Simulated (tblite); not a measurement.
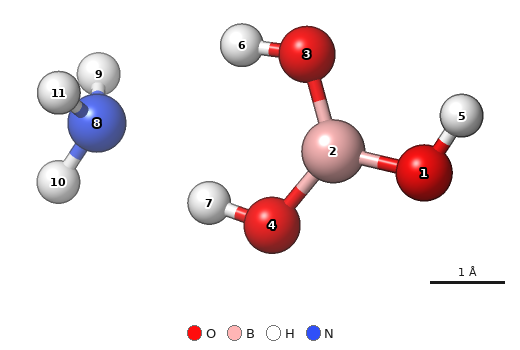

Fig. 1: The structure (ball-and-stick view, seen at a tilt; atoms are numbered from 1 in the order of the input).

**Frequency calculation, with input and output: BNH6O3**

The run: frequency calculation of BNH6O3, SMILES N.OB(O)O. Method and program: GFN2-xTB harmonic vibrations, gas phase (tblite 0.8.0).

## The input
```
{"job": {"kind": "ir", "xc": "GFN2-xTB", "basis": "xTB"}, "charge": 0, "multiplicity": 1}
O     -0.849045    -0.263671    -2.040887
B     -0.445524    -0.191640    -0.749040
O     -0.949416     0.817705     0.040276
O      0.433819    -1.107954    -0.283361
H     -1.469350     0.427412    -2.270471
H     -0.618071     0.799308     0.938650
H      0.656747    -0.982900     0.650041
N      0.798903    -0.307580     2.484056
H      0.016306    -0.243786     3.124779
H      1.371499    -1.087556     2.785183
H      1.354440     0.533795     2.587287
```

The first line tells a small driver script what to run in tblite; the rest is the geometry in Å.

Run on 1 CPU thread, shared host.

Launched with:
```bash
OMP_NUM_THREADS=1 python <driver script> task.json out
```

## Output
```
mode    cm-1     km/mol
  1      34.0      2.74
  2      43.5      2.12
  3      56.8      0.70
  4     164.6      5.76
  5     216.7     21.57
  6     260.0     51.99
  7     390.2     21.51
  8     440.0      3.99
  9     501.1     58.00
 10     525.5     16.37
 11     578.1     97.27
 12     682.4    482.05
 13     842.6      1.71
 14     958.7    180.94
 15     980.0    183.37
 16    1046.3     65.25
 17    1192.4    241.18
 18    1259.3    701.47
 19    1353.6    430.49
 20    1574.0     37.24
 21    1580.5     38.24
 22    3400.3    315.77
 23    3423.1      6.37
 24    3468.9      1.29
 25    3469.4      0.66
 26    3623.1     46.66
 27    3647.2     22.88
ZPE 213.607  H(298)-E 238.500  G(298)-E 129.616 kJ/mol  S 365.20 J/(mol K)
```

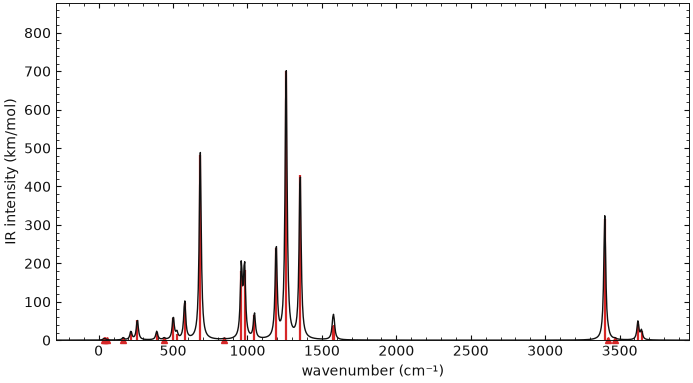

Fig. 2: Harmonic infrared spectrum, unscaled: sticks (degenerate modes added up, dark ones marked on the axis) with a Lorentzian envelope of 16 cm⁻¹ full width, scaled to the tallest stick. 27 modes from 34 to 3647 cm⁻¹, none imaginary. The strongest line is at 1259 cm⁻¹ (701 km/mol).

## Key numbers

```csv
quantity,value
outcome,converged
total energy,−531.1689 eV
zero-point energy,51.0530 kcal/mol
peak memory,0.34 GiB
```

Cost: the GFN2-xTB harmonic vibrations run behind this (11 atoms in its input) took 0.21 s (wall time) on one thread of Arm Neoverse V1. The machine was shared, so the time is rough.
